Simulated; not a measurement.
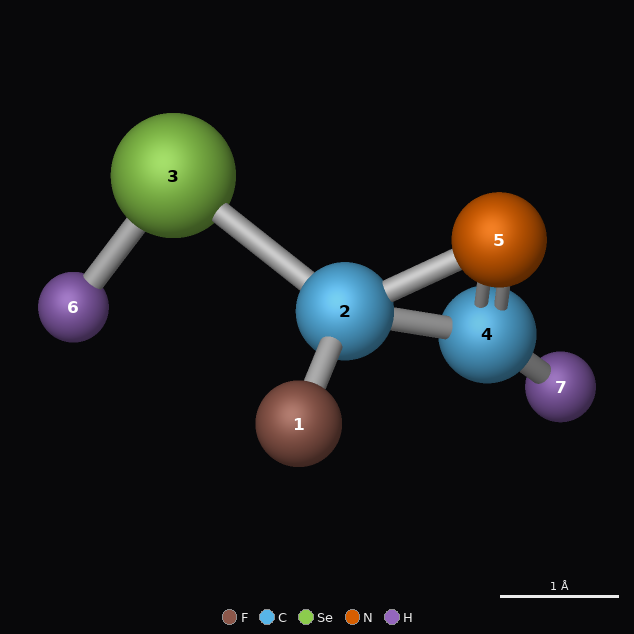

The atoms are numbered. The geometry was computed by an optimisation with PBE0-D4/def2-TZVP. No frequency run is at hand to confirm it as a minimum.

Which atoms are bonded, and how long are the bonds?

```tsv
bond	length (Å)	order
F1–C2	1.360	single
C2–Se3	1.927	single
C2–C4	1.417	single
C2–N5	1.466	single
Se3–H6	1.469	single
C4–N5	1.262	double
C4–H7	1.082	single
```

A run of the PBE0-D4/def2-TZVP relaxation behind this (7 atoms in its input) took 24 s of wall time on 4 threads of Arm Neoverse V1. The host was shared, so the time is rough. The program was a development build.
